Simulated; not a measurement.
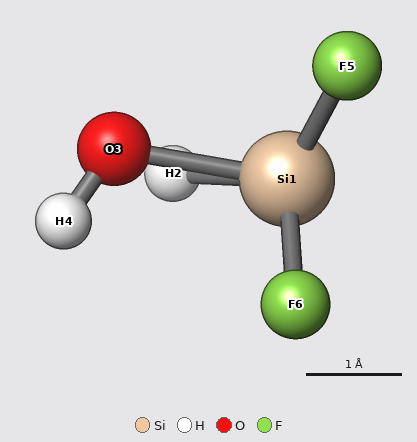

**Figure 1.** The structure as given in the input (ball-and-stick view, seen at a tilt; atoms are numbered from 1 in the order of the input). Bond lengths as drawn: F–Si 1.62 to 1.63 Å, H–O 0.98 Å, H–Si 1.62 Å and O–Si 1.85 Å.

## Run report: SiH2OF2, molecular dynamics (part 1 of 5)

The run: molecular dynamics of SiH2OF2. Method and program: RKS B3LYP/def2-SVP.

It belongs to a series of runs on one base structure; here: dynamics from the highest image of the converged band. Figures and captions count atoms from 1; the log counts them from 0 in places.

**Input file**
```yaml
crystal:
  periodic: [false, false, false]
  atoms:
    - { symbol: Si, position_ang: [-0.213232, 0.054074, 0.293701] }
    - { symbol: H, position_ang: [0.852199, -0.057302, 1.511386] }
    - { symbol: O, position_ang: [1.626039, -0.027194, 0.444355] }
    - { symbol: H, position_ang: [2.008552, -0.904811, 0.247478] }
    - { symbol: F, position_ang: [-0.473187, 1.274249, -0.74352] }
    - { symbol: F, position_ang: [-0.490869, -1.291117, -0.585399] }
basis:
  gaussian: { orbitals: def2-SVP }
hamiltonian:
  xc: b3lyp
md:
  timestep: 0.5
  n_steps: 200
  ensemble: nve
  temperature: 300.0
  initial_velocities: maxwell_boltzmann
  seed: 4746
```

Run as:
```bash
dft run input.yaml --threads 2 --pin off --max-ram 3072MiB --backend cpu --events-out ev --progress --plain --runs-dir out
```

**Log**
```
Engine: dft, aarch64-unknown-linux-gnu
Functional definition: B3LYP
  parameter a0 = 0.2
  parameter ax = 0.72
  parameter ac = 0.81
  exchange = (1 - a0 - ax)*slater_x + ax*b88_x + a0*exact_x
  correlation = (1 - ac)*vwn_rpa_c + ac*lyp_c
697 factors; integrals over basis functions are off by at most 4.1e-4 eV
mean field evaluation 1: about -15377.9035 eV, gradient 6.1e1 eV
mean field evaluation 2: about -15358.8309 eV, gradient 1.2e2 eV
mean field evaluation 4: about -15384.0973 eV, gradient 6.5e0 eV
mean field evaluation 8: about -15384.1766 eV, gradient 1.1e-1 eV
mean field -15384.17661540 eV, -565.3580628464 hartree, gradient 2.1e-5 eV, S^2 0.000000; 0 other end points of the search recorded, 0 dependent functions left out
the calculation of the forces begins
reference -15384.17680492 eV, -565.3580698112 hartree; 21, 21 occupied and 49, 49 virtual orbitals, 697 factors
md step     0: t =     0.00 fs  T =   300.0 K  F+E_penalty+E_count = -15384.17661540 eV  E_kin = 0.155112 eV  conserved = -15384.02150340 eV  (25 SCF iters)
these checks for a lower state are left out or cut short: starts, cluster_reference, orbital_swaps, neighbouring_geometries, increment
697 factors; integrals over basis functions are off by at most 4.1e-4 eV
mean field evaluation 16: about -15384.1666 eV, gradient 7.5e-1 eV
mean field -15384.17488731 eV, -565.3579993405 hartree, gradient 6.0e-5 eV, S^2 0.000000; 0 other end points of the search recorded, 0 dependent functions left out
the calculation of the forces begins
reference -15384.17507675 eV, -565.3580063023 hartree; 21, 21 occupied and 49, 49 virtual orbitals, 697 factors
md step     1: t =     0.50 fs  T =   296.7 K  F+E_penalty+E_count = -15384.17488731 eV  E_kin = 0.153384 eV  conserved = -15384.02150378 eV  (26 SCF iters)
[... from here on the SCF iterations and repeated set-up lines of each step are left out, up to the last step ...]
md step     2: t =     1.00 fs  T =   288.3 K  F+E_penalty+E_count = -15384.17053039 eV  E_kin = 0.149048 eV  conserved = -15384.02148274 eV  (26 SCF iters)
md step     3: t =     1.50 fs  T =   275.6 K  F+E_penalty+E_count = -15384.16392561 eV  E_kin = 0.142482 eV  conserved = -15384.02144316 eV  (26 SCF iters)
md step     4: t =     2.00 fs  T =   259.8 K  F+E_penalty+E_count = -15384.15574429 eV  E_kin = 0.134353 eV  conserved = -15384.02139170 eV  (26 SCF iters)
md step     5: t =     2.50 fs  T =   242.7 K  F+E_penalty+E_count = -15384.14683514 eV  E_kin = 0.125497 eV  conserved = -15384.02133789 eV  (26 SCF iters)
md step     6: t =     3.00 fs  T =   225.9 K  F+E_penalty+E_count = -15384.13807211 eV  E_kin = 0.116781 eV  conserved = -15384.02129082 eV  (26 SCF iters)
md step     7: t =     3.50 fs  T =   210.7 K  F+E_penalty+E_count = -15384.13020663 eV  E_kin = 0.108948 eV  conserved = -15384.02125832 eV  (26 SCF iters)
md step     8: t =     4.00 fs  T =   198.3 K  F+E_penalty+E_count = -15384.12375524 eV  E_kin = 0.102512 eV  conserved = -15384.02124313 eV  (26 SCF iters)
md step     9: t =     4.50 fs  T =   189.0 K  F+E_penalty+E_count = -15384.11895477 eV  E_kin = 0.097711 eV  conserved = -15384.02124394 eV  (26 SCF iters)
md step    10: t =     5.00 fs  T =   182.8 K  F+E_penalty+E_count = -15384.11578580 eV  E_kin = 0.094530 eV  conserved = -15384.02125580 eV  (26 SCF iters)
md step    11: t =     5.50 fs  T =   179.4 K  F+E_penalty+E_count = -15384.11405228 eV  E_kin = 0.092780 eV  conserved = -15384.02127219 eV  (26 SCF iters)
md step    12: t =     6.00 fs  T =   178.3 K  F+E_penalty+E_count = -15384.11348520 eV  E_kin = 0.092198 eV  conserved = -15384.02128729 eV  (26 SCF iters)
md step    13: t =     6.50 fs  T =   179.0 K  F+E_penalty+E_count = -15384.11383528 eV  E_kin = 0.092538 eV  conserved = -15384.02129745 eV  (26 SCF iters)
md step    14: t =     7.00 fs  T =   181.1 K  F+E_penalty+E_count = -15384.11493194 eV  E_kin = 0.093631 eV  conserved = -15384.02130125 eV  (26 SCF iters)
md step    15: t =     7.50 fs  T =   184.5 K  F+E_penalty+E_count = -15384.11670922 eV  E_kin = 0.095412 eV  conserved = -15384.02129766 eV  (26 SCF iters)
md step    16: t =     8.00 fs  T =   189.4 K  F+E_penalty+E_count = -15384.11922276 eV  E_kin = 0.097938 eV  conserved = -15384.02128485 eV  (26 SCF iters)
md step    17: t =     8.50 fs  T =   196.2 K  F+E_penalty+E_count = -15384.12268196 eV  E_kin = 0.101423 eV  conserved = -15384.02125922 eV  (26 SCF iters)
md step    18: t =     9.00 fs  T =   205.6 K  F+E_penalty+E_count = -15384.12750876 eV  E_kin = 0.106292 eV  conserved = -15384.02121646 eV  (26 SCF iters)
md step    19: t =     9.50 fs  T =   219.0 K  F+E_penalty+E_count = -15384.13440639 eV  E_kin = 0.113253 eV  conserved = -15384.02115367 eV  (27 SCF iters)
md step    20: t =    10.00 fs  T =   238.5 K  F+E_penalty+E_count = -15384.14440761 eV  E_kin = 0.123337 eV  conserved = -15384.02107099 eV  (26 SCF iters)
md step    21: t =    10.50 fs  T =   266.7 K  F+E_penalty+E_count = -15384.15887564 eV  E_kin = 0.137904 eV  conserved = -15384.02097208 eV  (27 SCF iters)
md step    22: t =    11.00 fs  T =   306.7 K  F+E_penalty+E_count = -15384.17945059 eV  E_kin = 0.158587 eV  conserved = -15384.02086310 eV  (26 SCF iters)
md step    23: t =    11.50 fs  T =   362.1 K  F+E_penalty+E_count = -15384.20795605 eV  E_kin = 0.187205 eV  conserved = -15384.02075109 eV  (26 SCF iters)
md step    24: t =    12.00 fs  T =   436.4 K  F+E_penalty+E_count = -15384.24629195 eV  E_kin = 0.225650 eV  conserved = -15384.02064221 eV  (27 SCF iters)
md step    25: t =    12.50 fs  T =   533.4 K  F+E_penalty+E_count = -15384.29634096 eV  E_kin = 0.275800 eV  conserved = -15384.02054088 eV  (27 SCF iters)
md step    26: t =    13.00 fs  T =   656.5 K  F+E_penalty+E_count = -15384.35990389 eV  E_kin = 0.339455 eV  conserved = -15384.02044933 eV  (27 SCF iters)
md step    27: t =    13.50 fs  T =   809.0 K  F+E_penalty+E_count = -15384.43866621 eV  E_kin = 0.418297 eV  conserved = -15384.02036933 eV  (26 SCF iters)
md step    28: t =    14.00 fs  T =   993.9 K  F+E_penalty+E_count = -15384.53417604 eV  E_kin = 0.513872 eV  conserved = -15384.02030387 eV  (26 SCF iters)
md step    29: t =    14.50 fs  T =  1213.7 K  F+E_penalty+E_count = -15384.64780577 eV  E_kin = 0.627546 eV  conserved = -15384.02025947 eV  (26 SCF iters)
md step    30: t =    15.00 fs  T =  1470.7 K  F+E_penalty+E_count = -15384.78066363 eV  E_kin = 0.760417 eV  conserved = -15384.02024642 eV  (25 SCF iters)
md step    31: t =    15.50 fs  T =  1766.1 K  F+E_penalty+E_count = -15384.93343553 eV  E_kin = 0.913154 eV  conserved = -15384.02028164 eV  (26 SCF iters)
md step    32: t =    16.00 fs  T =  2099.9 K  F+E_penalty+E_count = -15385.10614202 eV  E_kin = 1.085755 eV  conserved = -15384.02038654 eV  (26 SCF iters)
md step    33: t =    16.50 fs  T =  2470.3 K  F+E_penalty+E_count = -15385.29783512 eV  E_kin = 1.277251 eV  conserved = -15384.02058398 eV  (26 SCF iters)
md step    34: t =    17.00 fs  T =  2872.9 K  F+E_penalty+E_count = -15385.50627683 eV  E_kin = 1.485381 eV  conserved = -15384.02089553 eV  (26 SCF iters)
md step    35: t =    17.50 fs  T =  3300.2 K  F+E_penalty+E_count = -15385.72764690 eV  E_kin = 1.706310 eV  conserved = -15384.02133688 eV  (25 SCF iters)
md step    36: t =    18.00 fs  T =  3741.4 K  F+E_penalty+E_count = -15385.95635921 eV  E_kin = 1.934454 eV  conserved = -15384.02190563 eV  (25 SCF iters)
md step    37: t =    18.50 fs  T =  4182.5 K  F+E_penalty+E_count = -15386.18511199 eV  E_kin = 2.162535 eV  conserved = -15384.02257747 eV  (24 SCF iters)
md step    38: t =    19.00 fs  T =  4606.9 K  F+E_penalty+E_count = -15386.40524971 eV  E_kin = 2.381946 eV  conserved = -15384.02330363 eV  (24 SCF iters)
md step    39: t =    19.50 fs  T =  4996.6 K  F+E_penalty+E_count = -15386.60746185 eV  E_kin = 2.583448 eV  conserved = -15384.02401376 eV  (24 SCF iters)
md step    40: t =    20.00 fs  T =  5334.5 K  F+E_penalty+E_count = -15386.78275689 eV  E_kin = 2.758126 eV  conserved = -15384.02463138 eV  (24 SCF iters)
md step    41: t =    20.50 fs  T =  5605.8 K  F+E_penalty+E_count = -15386.92350214 eV  E_kin = 2.898410 eV  conserved = -15384.02509252 eV  (24 SCF iters)
md step    42: t =    21.00 fs  T =  5800.2 K  F+E_penalty+E_count = -15387.02428216 eV  E_kin = 2.998925 eV  conserved = -15384.02535730 eV  (23 SCF iters)
md step    43: t =    21.50 fs  T =  5912.5 K  F+E_penalty+E_count = -15387.08239283 eV  E_kin = 3.056974 eV  conserved = -15384.02541834 eV  (24 SCF iters)
md step    44: t =    22.00 fs  T =  5942.6 K  F+E_penalty+E_count = -15387.09786890 eV  E_kin = 3.072568 eV  conserved = -15384.02530121 eV  (24 SCF iters)
md step    45: t =    22.50 fs  T =  5895.2 K  F+E_penalty+E_count = -15387.07310099 eV  E_kin = 3.048052 eV  conserved = -15384.02504902 eV  (24 SCF iters)
md step    46: t =    23.00 fs  T =  5778.1 K  F+E_penalty+E_count = -15387.01221942 eV  E_kin = 2.987508 eV  conserved = -15384.02471133 eV  (23 SCF iters)
md step    47: t =    23.50 fs  T =  5601.3 K  F+E_penalty+E_count = -15386.92041707 eV  E_kin = 2.896086 eV  conserved = -15384.02433071 eV  (24 SCF iters)
md step    48: t =    24.00 fs  T =  5375.6 K  F+E_penalty+E_count = -15386.80336204 eV  E_kin = 2.779420 eV  conserved = -15384.02394252 eV  (24 SCF iters)
md step    49: t =    24.50 fs  T =  5112.1 K  F+E_penalty+E_count = -15386.66673943 eV  E_kin = 2.643169 eV  conserved = -15384.02357087 eV  (24 SCF iters)
md step    50: t =    25.00 fs  T =  4821.1 K  F+E_penalty+E_count = -15386.51593703 eV  E_kin = 2.492706 eV  conserved = -15384.02323146 eV  (25 SCF iters)
md step    51: t =    25.50 fs  T =  4512.1 K  F+E_penalty+E_count = -15386.35586128 eV  E_kin = 2.332933 eV  conserved = -15384.02292806 eV  (24 SCF iters)
md step    52: t =    26.00 fs  T =  4193.6 K  F+E_penalty+E_count = -15386.19089206 eV  E_kin = 2.168233 eV  conserved = -15384.02265896 eV  (24 SCF iters)
md step    53: t =    26.50 fs  T =  3873.0 K  F+E_penalty+E_count = -15386.02493496 eV  E_kin = 2.002520 eV  conserved = -15384.02241491 eV  (24 SCF iters)
md step    54: t =    27.00 fs  T =  3557.5 K  F+E_penalty+E_count = -15385.86155050 eV  E_kin = 1.839363 eV  conserved = -15384.02218781 eV  (24 SCF iters)
md step    55: t =    27.50 fs  T =  3253.3 K  F+E_penalty+E_count = -15385.70407972 eV  E_kin = 1.682107 eV  conserved = -15384.02197281 eV  (24 SCF iters)
md step    56: t =    28.00 fs  T =  2966.8 K  F+E_penalty+E_count = -15385.55570828 eV  E_kin = 1.533936 eV  conserved = -15384.02177236 eV  (24 SCF iters)
md step    57: t =    28.50 fs  T =  2703.5 K  F+E_penalty+E_count = -15385.41942059 eV  E_kin = 1.397824 eV  conserved = -15384.02159614 eV  (24 SCF iters)
md step    58: t =    29.00 fs  T =  2468.6 K  F+E_penalty+E_count = -15385.29784492 eV  E_kin = 1.276386 eV  conserved = -15384.02145894 eV  (24 SCF iters)
md step    59: t =    29.50 fs  T =  2266.1 K  F+E_penalty+E_count = -15385.19302482 eV  E_kin = 1.171647 eV  conserved = -15384.02137751 eV  (24 SCF iters)
md step    60: t =    30.00 fs  T =  2098.1 K  F+E_penalty+E_count = -15385.10616832 eV  E_kin = 1.084802 eV  conserved = -15384.02136675 eV  (24 SCF iters)
md step    61: t =    30.50 fs  T =  1965.0 K  F+E_penalty+E_count = -15385.03742839 eV  E_kin = 1.015989 eV  conserved = -15384.02143902 eV  (24 SCF iters)
md step    62: t =    31.00 fs  T =  1864.7 K  F+E_penalty+E_count = -15384.98573596 eV  E_kin = 0.964133 eV  conserved = -15384.02160305 eV  (24 SCF iters)
md step    63: t =    31.50 fs  T =  1792.6 K  F+E_penalty+E_count = -15384.94869240 eV  E_kin = 0.926826 eV  conserved = -15384.02186626 eV  (24 SCF iters)
md step    64: t =    32.00 fs  T =  1741.2 K  F+E_penalty+E_count = -15384.92250526 eV  E_kin = 0.900270 eV  conserved = -15384.02223481 eV  (24 SCF iters)
md step    65: t =    32.50 fs  T =  1700.6 K  F+E_penalty+E_count = -15384.90197264 eV  E_kin = 0.879265 eV  conserved = -15384.02270733 eV  (23 SCF iters)
md step    66: t =    33.00 fs  T =  1658.2 K  F+E_penalty+E_count = -15384.88060979 eV  E_kin = 0.857349 eV  conserved = -15384.02326122 eV  (23 SCF iters)
md step    67: t =    33.50 fs  T =  1600.1 K  F+E_penalty+E_count = -15384.85114379 eV  E_kin = 0.827317 eV  conserved = -15384.02382654 eV  (24 SCF iters)
md step    68: t =    34.00 fs  T =  1513.4 K  F+E_penalty+E_count = -15384.80675970 eV  E_kin = 0.782508 eV  conserved = -15384.02425148 eV  (25 SCF iters)
md step    69: t =    34.50 fs  T =  1391.1 K  F+E_penalty+E_count = -15384.74353268 eV  E_kin = 0.719244 eV  conserved = -15384.02428905 eV  (25 SCF iters)
md step    70: t =    35.00 fs  T =  1238.8 K  F+E_penalty+E_count = -15384.66414682 eV  E_kin = 0.640499 eV  conserved = -15384.02364748 eV  (24 SCF iters)
md step    71: t =    35.50 fs  T =  1082.8 K  F+E_penalty+E_count = -15384.58201003 eV  E_kin = 0.559863 eV  conserved = -15384.02214695 eV  (24 SCF iters)
md step    72: t =    36.00 fs  T =   973.3 K  F+E_penalty+E_count = -15384.52324376 eV  E_kin = 0.503252 eV  conserved = -15384.01999215 eV  (22 SCF iters)
md step    73: t =    36.50 fs  T =   976.3 K  F+E_penalty+E_count = -15384.52272982 eV  E_kin = 0.504777 eV  conserved = -15384.01795256 eV  (25 SCF iters)
md step    74: t =    37.00 fs  T =  1150.6 K  F+E_penalty+E_count = -15384.61204661 eV  E_kin = 0.594908 eV  conserved = -15384.01713845 eV  (24 SCF iters)
md step    75: t =    37.50 fs  T =  1518.1 K  F+E_penalty+E_count = -15384.80318193 eV  E_kin = 0.784903 eV  conserved = -15384.01827864 eV  (24 SCF iters)
md step    76: t =    38.00 fs  T =  2045.0 K  F+E_penalty+E_count = -15385.07842683 eV  E_kin = 1.057352 eV  conserved = -15384.02107479 eV  (24 SCF iters)
md step    77: t =    38.50 fs  T =  2651.1 K  F+E_penalty+E_count = -15385.39510081 eV  E_kin = 1.370739 eV  conserved = -15384.02436171 eV  (25 SCF iters)
md step    78: t =    39.00 fs  T =  3240.8 K  F+E_penalty+E_count = -15385.70256643 eV  E_kin = 1.675630 eV  conserved = -15384.02693662 eV  (24 SCF iters)
md step    79: t =    39.50 fs  T =  3736.1 K  F+E_penalty+E_count = -15385.95994338 eV  E_kin = 1.931727 eV  conserved = -15384.02821620 eV  (24 SCF iters)
md step    80: t =    40.00 fs  T =  4094.2 K  F+E_penalty+E_count = -15386.14512800 eV  E_kin = 2.116849 eV  conserved = -15384.02827866 eV  (24 SCF iters)
md step    81: t =    40.50 fs  T =  4306.5 K  F+E_penalty+E_count = -15386.25415950 eV  E_kin = 2.226611 eV  conserved = -15384.02754808 eV  (24 SCF iters)
md step    82: t =    41.00 fs  T =  4388.2 K  F+E_penalty+E_count = -15386.29532977 eV  E_kin = 2.268862 eV  conserved = -15384.02646778 eV  (25 SCF iters)
md step    83: t =    41.50 fs  T =  4365.9 K  F+E_penalty+E_count = -15386.28271287 eV  E_kin = 2.257363 eV  conserved = -15384.02534994 eV  (27 SCF iters)
md step    84: t =    42.00 fs  T =  4268.7 K  F+E_penalty+E_count = -15386.23146687 eV  E_kin = 2.207106 eV  conserved = -15384.02436067 eV  (24 SCF iters)
md step    85: t =    42.50 fs  T =  4122.9 K  F+E_penalty+E_count = -15386.15524486 eV  E_kin = 2.131687 eV  conserved = -15384.02355829 eV  (25 SCF iters)
md step    86: t =    43.00 fs  T =  3950.0 K  F+E_penalty+E_count = -15386.06522212 eV  E_kin = 2.042285 eV  conserved = -15384.02293717 eV  (25 SCF iters)
md step    87: t =    43.50 fs  T =  3766.9 K  F+E_penalty+E_count = -15385.97008437 eV  E_kin = 1.947619 eV  conserved = -15384.02246578 eV  (25 SCF iters)
md step    88: t =    44.00 fs  T =  3586.4 K  F+E_penalty+E_count = -15385.87643154 eV  E_kin = 1.854321 eV  conserved = -15384.02211028 eV  (24 SCF iters)
md step    89: t =    44.50 fs  T =  3418.3 K  F+E_penalty+E_count = -15385.78925552 eV  E_kin = 1.767414 eV  conserved = -15384.02184127 eV  (25 SCF iters)
md step    90: t =    45.00 fs  T =  3270.0 K  F+E_penalty+E_count = -15385.71233975 eV  E_kin = 1.690699 eV  conserved = -15384.02164029 eV  (25 SCF iters)
md step    91: t =    45.50 fs  T =  3146.8 K  F+E_penalty+E_count = -15385.64852344 eV  E_kin = 1.627028 eV  conserved = -15384.02149498 eV  (25 SCF iters)
md step    92: t =    46.00 fs  T =  3052.9 K  F+E_penalty+E_count = -15385.59987094 eV  E_kin = 1.578474 eV  conserved = -15384.02139678 eV  (24 SCF iters)
md step    93: t =    46.50 fs  T =  2991.0 K  F+E_penalty+E_count = -15385.56778769 eV  E_kin = 1.546449 eV  conserved = -15384.02133837 eV  (25 SCF iters)
md step    94: t =    47.00 fs  T =  2962.6 K  F+E_penalty+E_count = -15385.55311951 eV  E_kin = 1.531806 eV  conserved = -15384.02131320 eV  (25 SCF iters)
md step    95: t =    47.50 fs  T =  2968.7 K  F+E_penalty+E_count = -15385.55624841 eV  E_kin = 1.534933 eV  conserved = -15384.02131526 eV  (25 SCF iters)
md step    96: t =    48.00 fs  T =  3009.1 K  F+E_penalty+E_count = -15385.57717818 eV  E_kin = 1.555836 eV  conserved = -15384.02134268 eV  (25 SCF iters)
md step    97: t =    48.50 fs  T =  3083.3 K  F+E_penalty+E_count = -15385.61557381 eV  E_kin = 1.594176 eV  conserved = -15384.02139816 eV  (25 SCF iters)
md step    98: t =    49.00 fs  T =  3189.8 K  F+E_penalty+E_count = -15385.67072696 eV  E_kin = 1.649235 eV  conserved = -15384.02149175 eV  (25 SCF iters)
md step    99: t =    49.50 fs  T =  3326.2 K  F+E_penalty+E_count = -15385.74141705 eV  E_kin = 1.719777 eV  conserved = -15384.02164011 eV  (25 SCF iters)
md step   100: t =    50.00 fs  T =  3488.7 K  F+E_penalty+E_count = -15385.82566887 eV  E_kin = 1.803803 eV  conserved = -15384.02186618 eV  (24 SCF iters)
md step   101: t =    50.50 fs  T =  3671.3 K  F+E_penalty+E_count = -15385.92042102 eV  E_kin = 1.898223 eV  conserved = -15384.02219848 eV  (25 SCF iters)
md step   102: t =    51.00 fs  T =  3865.2 K  F+E_penalty+E_count = -15386.02112210 eV  E_kin = 1.998452 eV  conserved = -15384.02266991 eV  (25 SCF iters)
md step   103: t =    51.50 fs  T =  4057.6 K  F+E_penalty+E_count = -15386.12126507 eV  E_kin = 2.097947 eV  conserved = -15384.02331795 eV  (25 SCF iters)
md step   104: t =    52.00 fs  T =  4231.2 K  F+E_penalty+E_count = -15386.21186842 eV  E_kin = 2.187689 eV  conserved = -15384.02417957 eV  (25 SCF iters)
md step   105: t =    52.50 fs  T =  4362.7 K  F+E_penalty+E_count = -15386.28098380 eV  E_kin = 2.255706 eV  conserved = -15384.02527797 eV  (25 SCF iters)
md step   106: t =    53.00 fs  T =  4423.0 K  F+E_penalty+E_count = -15386.31346345 eV  E_kin = 2.286881 eV  conserved = -15384.02658281 eV  (25 SCF iters)
md step   107: t =    53.50 fs  T =  4378.0 K  F+E_penalty+E_count = -15386.29155813 eV  E_kin = 2.263609 eV  conserved = -15384.02794931 eV  (24 SCF iters)
md step   108: t =    54.00 fs  T =  4193.6 K  F+E_penalty+E_count = -15386.19730481 eV  E_kin = 2.168280 eV  conserved = -15384.02902486 eV  (25 SCF iters)
md step   109: t =    54.50 fs  T =  3846.3 K  F+E_penalty+E_count = -15386.01793152 eV  E_kin = 1.988715 eV  conserved = -15384.02921609 eV  (24 SCF iters)
md step   110: t =    55.00 fs  T =  3339.7 K  F+E_penalty+E_count = -15385.75460966 eV  E_kin = 1.726764 eV  conserved = -15384.02784539 eV  (25 SCF iters)
md step   111: t =    55.50 fs  T =  2721.6 K  F+E_penalty+E_count = -15385.43186620 eV  E_kin = 1.407195 eV  conserved = -15384.02467098 eV  (25 SCF iters)
md step   112: t =    56.00 fs  T =  2088.1 K  F+E_penalty+E_count = -15385.10015173 eV  E_kin = 1.079644 eV  conserved = -15384.02050819 eV  (25 SCF iters)
md step   113: t =    56.50 fs  T =  1558.7 K  F+E_penalty+E_count = -15384.82309490 eV  E_kin = 0.805888 eV  conserved = -15384.01720700 eV  (25 SCF iters)
```

The B3LYP/def2-SVP dynamics run behind this (6 atoms in its input) took 3 min of wall time on 2 threads of Arm Neoverse V2, with a peak memory of 0.12 GiB. The host was shared, so the time is rough. The program was a development build.
